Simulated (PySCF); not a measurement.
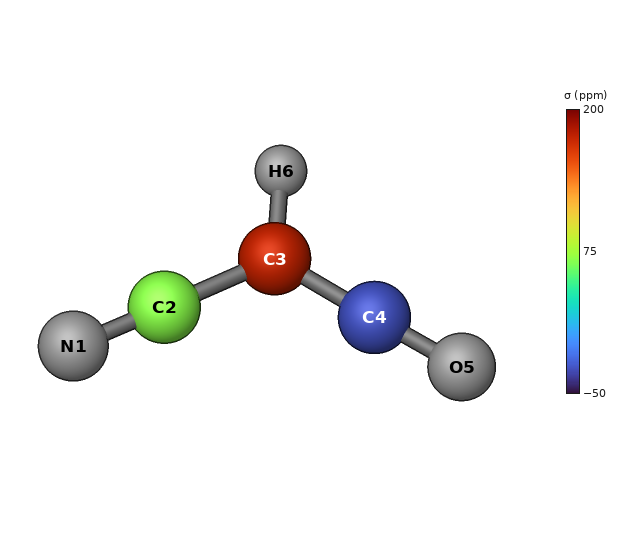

Atoms are coloured by their isotropic NMR shieldings (C only, the others grey). The computed structure is the end point of a PBE0-D3(BJ)/def2-SVP optimisation. No frequency run is at hand to confirm it as a minimum. Properties computed with GIAO LDA/pcSseg-2 NMR shielding, non-relativistic, gas phase (PySCF 2.14.0).

Give the isotropic NMR shieldings of the C atoms atom by atom.

```csv
atom,σ (ppm)
C2,67.2
C3,175.0
C4,−26.8
```

Time and hardware: the LDA/pcSseg-2 NMR shielding run behind this (6 atoms in its input) took 12 s (wall time) on one thread (processor not recorded).
